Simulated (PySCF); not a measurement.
**C2H5Ga: a tour of settings**

Aim: see how C2H5Ga (`C=[CH][GaH2]`) answers to the choice of functional, basis, grid and SCF options.

Programs: PySCF 2.14.0, with density-fitted response routines of our own. Each step states its level of theory. These are calculated values for one molecule, in the gas phase or a continuum, unless marked as measured. Atoms count from 0, in the outputs and in this text.

### Step 1. Starting geometry

8 atoms, charge 0, multiplicity 1; geometry from: GFN2-xTB.

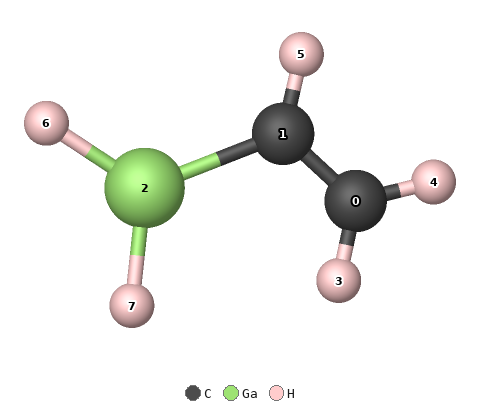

The starting geometry (carbon dark grey, gallium green, hydrogen pink), atoms numbered.

### Step 2. Excited states and response: wB97X-D/pcSseg-2

The job: settings as JSON, then the geometry in Å.

```
{"job": {"kind": "uv", "xc": "wB97X-D", "basis": "pcSseg-2", "nstates": 6, "ntriplets": 5, "tda": true, "scf": {"aux": "def2-universal-jkfit"}}, "charge": 0, "multiplicity": 1}
C     -1.332869    -0.044979    -0.384849
C     -0.348311    -0.610382     0.307507
Ga     1.436133     0.306229     0.232546
H     -1.152938     0.864549    -0.952735
H     -2.341668    -0.434668    -0.430387
H     -0.545956    -1.521498     0.870895
H      2.753623    -0.172198     0.969367
H      1.541044     1.622360    -0.636909
```

Level: TDA wB97X-D/pcSseg-2, vertical, gas phase, core orbitals frozen in the response.

Command:

```sh
> OMP_NUM_THREADS=1 python probes_run.py task.json out
```

The driver reads the jobs from task.json and runs them one after another.

Output:

```text
final grid: 62568 points
cycle   1  E = -2004.0635158142  dE = -5.157e-01  |g| = 1.040e+00  |ddm| = 1.875e+00
cycle   2  E = -2004.0366847089  dE =  2.683e-02  |g| = 1.239e+00  |ddm| = 5.907e-01
cycle   3  E = -2004.1308993293  dE = -9.421e-02  |g| = 8.915e-02  |ddm| = 3.147e-01
cycle   4  E = -2004.1314413092  dE = -5.420e-04  |g| = 2.225e-02  |ddm| = 4.700e-02
cycle   5  E = -2004.1315765190  dE = -1.352e-04  |g| = 4.314e-03  |ddm| = 2.015e-02
cycle   6  E = -2004.1315843613  dE = -7.842e-06  |g| = 2.069e-03  |ddm| = 8.906e-03
cycle   7  E = -2004.1315853750  dE = -1.014e-06  |g| = 4.172e-04  |ddm| = 1.567e-03
cycle   8  E = -2004.1315854336  dE = -5.856e-08  |g| = 9.965e-05  |ddm| = 6.822e-04
cycle   9  E = -2004.1315854370  dE = -3.385e-09  |g| = 1.368e-05  |ddm| = 1.848e-04
cycle  10  E = -2004.1315854371  dE = -1.173e-10  |g| = 3.385e-06  |ddm| = 4.677e-05
converged SCF energy = -2004.1315854371

Static polarisability (au): isotropic 54.838, principal 36.481 54.283 73.751

Singlet excitations
state   eV       nm        f      main configurations
  1   4.9301    251.5   0.00057   H->L 0.97
  2   5.2656    235.5   0.00008   H-2->L 0.98
  3   6.0238    205.8   0.15884   H-1->L 0.95
  4   6.8352    181.4   0.00772   H->L+1 0.93
  5   7.9004    156.9   0.05409   H-1->L+2 0.77
  6   7.9206    156.5   0.45566   H->L+2 0.51, H-1->L+1 0.38

Triplet excitations (Tamm-Dancoff, eV): 4.2154 4.5610 4.9273 6.3770 6.4112
```

Wall time 28 s (1 thread of Intel Xeon Platinum 8259CL at 2.50GHz, shared host); peak memory 0.76 GiB.

The orbitals next to the gap, with their largest atomic shares:

| orbital | eV | atoms |
| --- | --- | --- |
| HOMO−3 | -12.96 | C0 29 %, C1 20 %, H3 15 % |
| HOMO−2 | -10.24 | Ga2 43 %, H7 31 %, H6 24 % |
| HOMO−1 | -10.02 | C1 45 %, C0 44 %, Ga2 6 % |
| HOMO | -9.89 | C1 37 %, Ga2 26 %, C0 9 % |
| LUMO | -0.11 | Ga2 76 %, C0 13 %, C1 6 % |
| LUMO+1 | 2.05 | C1 33 %, C0 31 %, Ga2 26 % |
| LUMO+2 | 2.35 | Ga2 66 %, H5 14 %, C1 9 % |

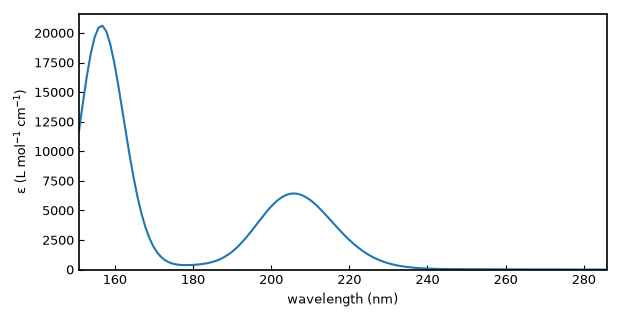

Absorption spectrum: each of the 6 states is a Gaussian band of 0.4 eV half-width at 1/e. Beyond the last state computed it falls off for lack of states.

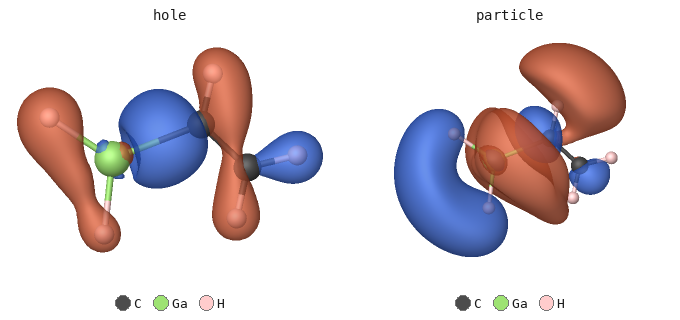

Leading natural transition orbitals of singlet state 6: the electron leaves the hole (left) for the particle orbital (right).

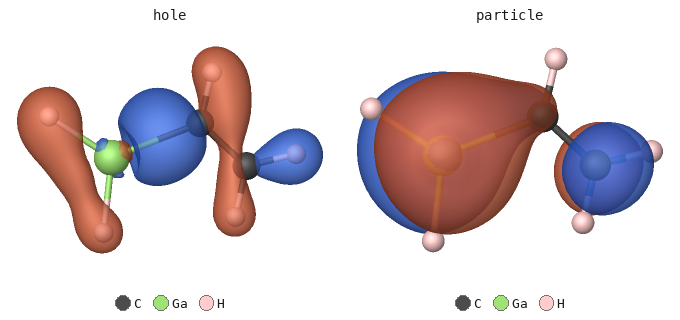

Leading natural transition orbitals of singlet state 1: the electron leaves the hole (left) for the particle orbital (right).

Ground-state properties from the same run:

| property | computed |
| --- | --- |
| dipole moment (D) | 0.82 |
| polarisability (Å³) | 8.13 |
| HOMO–LUMO gap (eV) | 9.77 |
| −ε(HOMO) (eV) | 9.89 |

Orbitals, density, ELF and potential are computed afterwards from the orbital file.

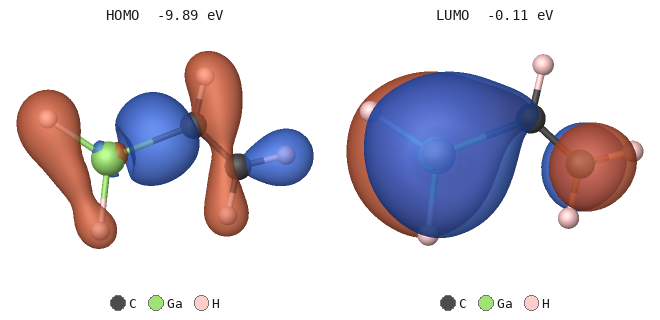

wB97X-D/pcSseg-2 orbitals near the gap, drawn at the value that encloses 70 % of each; the two colours are the two signs.

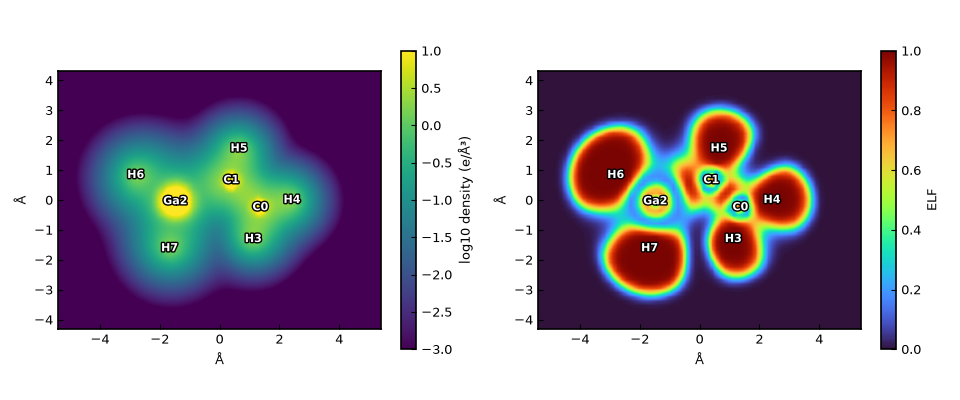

Density (left) and ELF (right) in a plane through or near 8 of the atoms.

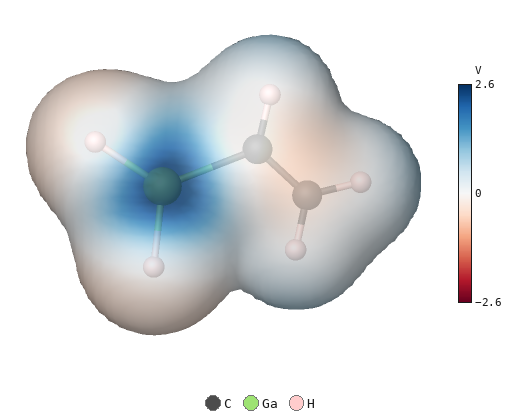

The potential that a unit positive charge feels on the 0.002 e/bohr³ surface, from -0.47 V near C1 to 2.60 V near Ga2.

### Step 3. Indirect couplings: PBE0/6-311G**

The job, as its differences from that of step 2:

```diff
@@ -1,2 +1,2 @@
-{"job": {"kind": "uv", "xc": "wB97X-D", "basis": "pcSseg-2", "nstates": 6, "ntriplets": 5, "tda": true, "scf": {"aux": "def2-universal-jkfit"}}, "charge": 0, "multiplicity": 1}
+{"job": {"kind": "j", "xc": "PBE0", "basis": "6-311G**"}, "charge": 0, "multiplicity": 1}
 C     -1.332869    -0.044979    -0.384849
```

Level: PBE0/6-311G** indirect spin-spin coupling, non-relativistic, gas phase.

Output:

```text
coarse grid: 30136 points
cycle   1  E = -2003.5582093457  dE = -1.506e+00  |g| = 1.515e+00  |ddm| = 2.171e+00
cycle   2  E = -2003.4791136344  dE =  7.910e-02  |g| = 1.387e+00  |ddm| = 9.125e-01
cycle   3  E = -2003.6325546172  dE = -1.534e-01  |g| = 3.958e-01  |ddm| = 7.053e-01
cycle   4  E = -2003.6458652877  dE = -1.331e-02  |g| = 1.730e-02  |ddm| = 1.473e-01
cycle   5  E = -2003.6459005114  dE = -3.522e-05  |g| = 1.153e-02  |ddm| = 1.972e-02
cycle   6  E = -2003.6459352173  dE = -3.471e-05  |g| = 2.865e-03  |ddm| = 8.419e-03
cycle   7  E = -2003.6459372290  dE = -2.012e-06  |g| = 5.342e-04  |ddm| = 2.136e-03
final grid: 62568 points
cycle   8  E = -2003.6459418505  dE =  9.777e-08  |g| = 8.336e-04  |ddm| = 1.103e-03
cycle   9  E = -2003.6459415048  dE =  3.457e-07  |g| = 1.418e-03  |ddm| = 1.564e-03
cycle  10  E = -2003.6459420355  dE = -5.307e-07  |g| = 1.005e-04  |ddm| = 9.664e-04
cycle  11  E = -2003.6459420382  dE = -2.768e-09  |g| = 5.722e-06  |ddm| = 7.177e-05
cycle  12  E = -2003.6459420382  dE = -1.091e-11  |g| = 2.633e-06  |ddm| = 6.180e-06
converged SCF energy = -2003.6459420382

Indirect spin-spin couplings (Hz)
  i      j    bonds     total        FC       PSO       DSO        SD
  0 C    1 C    1     66.403    72.544    -9.523     0.182     3.200
  0 C    3 H    1    144.104   142.892     0.152     0.705     0.355
  0 C    4 H    1    142.560   141.451     0.097     0.606     0.407
  0 C    5 H    2     -4.858    -2.968    -1.474    -0.450     0.034
  0 C    6 H    3      5.846     6.404     0.277    -0.804    -0.031
  0 C    7 H    3      0.445     0.565    -0.027    -0.090    -0.004
  1 C    3 H    2     -0.838     0.770    -1.351    -0.331     0.075
  1 C    4 H    2     -4.112    -2.384    -1.275    -0.473     0.021
  1 C    5 H    1    142.143   141.010    -0.072     0.966     0.239
  1 C    6 H    2     20.946    21.772     0.024    -0.862     0.013
  1 C    7 H    2     17.757    18.563    -0.068    -0.722    -0.016
  3 H    4 H    2      0.956     0.603     3.156    -3.165     0.362
  3 H    5 H    3     17.926    18.384     2.304    -3.065     0.303
  3 H    6 H    4      0.522     2.777     0.960    -3.196    -0.018
  3 H    7 H    4      0.860     0.030    -0.861     1.672     0.020
  4 H    5 H    3     11.555    11.815     0.370    -0.612    -0.017
  4 H    6 H    4      4.991     6.161     1.009    -2.196     0.018
  4 H    7 H    4     -0.422    -0.006     0.926    -1.326    -0.016
  5 H    6 H    3     -2.518    -1.714     0.488    -1.330     0.038
  5 H    7 H    3      4.383     6.422     1.418    -3.429    -0.028
  6 H    7 H    2     31.808    35.448     1.264    -4.960     0.056
```

Run time: 15 s. Hardware: 1 thread of Intel Xeon Platinum 8259CL at 2.50GHz, shared host; peak memory 0.6 GiB.

This basis has no tight s functions, so the Fermi-contact terms are rough.

A choice of the couplings up to four bonds, sorted by the number of bonds, with means over like pairs; isotopes 13C, 1H:

| pair | bonds | J (Hz) | Fermi contact (Hz) | dihedral (°) |
| --- | --- | --- | --- | --- |
| C0–H3 | 1 | 144.1 | 142.9 | – |
| C0–H4 | 1 | 142.6 | 141.5 | – |
| C1–H5 | 1 | 142.1 | 141.0 | – |
| C0–C1 | 1 | 66.4 | 72.5 | – |
| H6–H7 | 2 | 31.8 | 35.4 | – |
| C1–H6 | 2 | 19.4 | 20.2 | – |
| C0–H5 | 2 | -4.9 | -3.0 | – |
| C1–H4 | 2 | -4.1 | -2.4 | – |
| H3–H5 | 3 | 17.9 | 18.4 | -180 |
| H4–H5 | 3 | 11.6 | 11.8 | 0 |
| C0–H6 | 3 | 3.1 | 3.5 | – |
| H4–H6 | 4 | 2.3 | 3.1 | – |

Means hide unlike values in this fixed geometry: C0–H6 from 0.4 to 5.8 Hz; H4–H6 from -0.4 to 5.0 Hz. They hold only if the pairs exchange fast.

The response was solved for the nuclei of C, H alone, so couplings that need other nuclei can be missing.

Quadrupole couplings from the field gradients of the same density:

| atom | isotope | eQq/h (MHz) | η |
| --- | --- | --- | --- |
| Ga2 | 69Ga | 157.3 | 0.04 |

[end of part 1 of 2]
